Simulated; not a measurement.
**CH3B (SMILES B[CH]): methods side by side**

CH3B: 5 atoms, total charge 0, spin state triplet. As SMILES, `B[CH]`. The shape is that of a GFN2-xTB optimisation.

```xyz
5

B    -0.3524   -0.4014   -0.0714
C     0.5075    0.7795   -0.1420
H    -0.3085   -1.1182    0.8668
H    -1.1046   -0.6727   -0.9314
H     1.2581    1.4128    0.2779
```

Quantity: the energy change with the B1–C2 bond stretched from 1.463 to 2.194 Å, in eV. The values are calculated.

| level | kind | program | value (eV) | less FCI/STO-3G | CPU time (all runs) |
| --- | --- | --- | --- | --- | --- |
| UHF/STO-3G | Hartree–Fock | unnamed code | 3.55 | +0.35 | 0.13 s |
| USVWN5/STO-3G | LDA | unnamed code | 3.73 | +0.53 | 1.3 s |
| UPBE/STO-3G | GGA | unnamed code | 3.48 | +0.28 | 2.1 s |
| U-r2SCAN/STO-3G | meta-GGA | unnamed code | 3.62 | +0.42 | 5.1 s |
| U-r2SCAN0/STO-3G | hybrid meta-GGA | unnamed code | 3.79 | +0.59 | 5.9 s |
| UMP2/STO-3G | perturbation theory | unnamed code | 3.69 | +0.49 | 0.14 s |
| UBCCD(T)/STO-3G | coupled cluster or CI | unnamed code | 3.23 | +0.03 | 0.39 s |
| UCCSD/STO-3G | coupled cluster or CI | unnamed code | 3.23 | +0.03 | 0.28 s |
| FCI/STO-3G | exact in the basis | unnamed code | 3.20 | 0.00 | 2 s |

FCI/STO-3G is exact within its basis and frozen core, so for wave-function methods in that basis the difference is their error; functionals converge differently with the basis, so for them it is only a difference. The first shape isn't each level's own minimum. The values span 3.20 to 3.79 eV. Spin contamination of the reference (⟨S²⟩ at least 0.1 too high) touches UHF/STO-3G, UMP2/STO-3G, UBCCD(T)/STO-3G, UCCSD/STO-3G. All rows use very small basis sets, so even the best lies far from the true value. CPU times are rough (shared hosts): they show what a rung costs within a factor of a few.

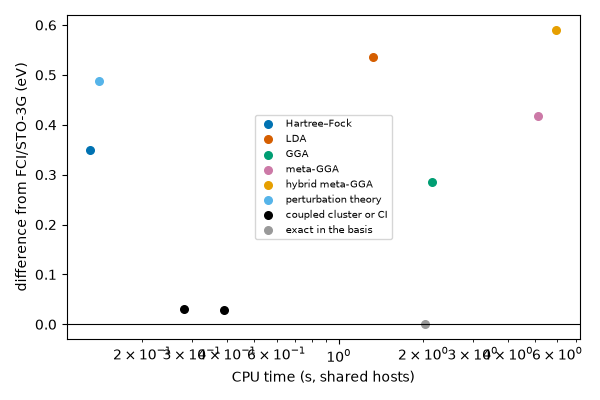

Difference from FCI/STO-3G against processor time, one point a level.

Hardware for the timed runs behind this: one thread of Arm Neoverse V1. The machines were shared, and the program was a development build.
